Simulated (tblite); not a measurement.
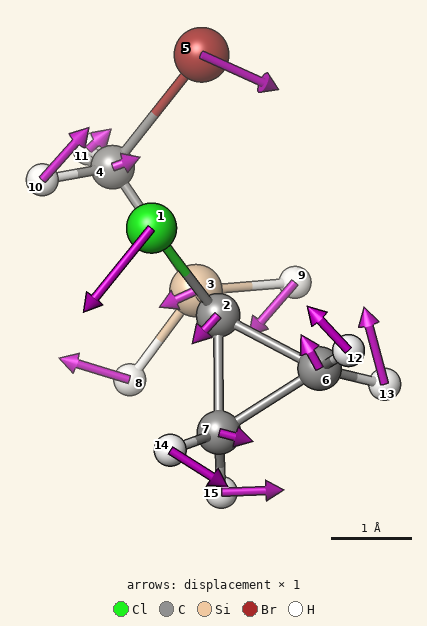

This is a relaxation of C4H8BrClSi. The starting structure is drawn; purple arrows show the displacements, at their true length. The two geometries are superimposed by the best rigid fit.

A ball-and-stick model, seen from a free direction.

Level of theory: tblite 0.8.0, GFN2-xTB geometry optimisation, gas phase. 

Question: What did the optimiser do to the structure, and how much energy did it gain?

Answer: The energy falls by 9.14 kcal/mol in 150 geometry steps. The atom that moves furthest after the best rigid fit is Cl1 (1.38 Å). Largest moves by element: Cl 1.38 Å, Br 1.15 Å, H 1.03 Å, Si 0.52 Å, C 0.51 Å. Among the contacts that change: Cl1–Br5 3.246 → 4.573 Å, C6–H12 1.115 → 1.079 Å, Si3–C4 1.874 → 1.909 Å, C4–H11 1.106 → 1.086 Å. Among the angles between lasting bonds that change: Si3–C2–C7 112.8° → 123.0°, Cl1–C2–Si3 116.6° → 110.2°, Si3–C4–H10 107.3° → 113.3°. Among other motions, torsion angles change about C2–Si3 by about 60°. Cost: 2.2 s on 1 thread of Arm Neoverse N1, with other jobs on the host.
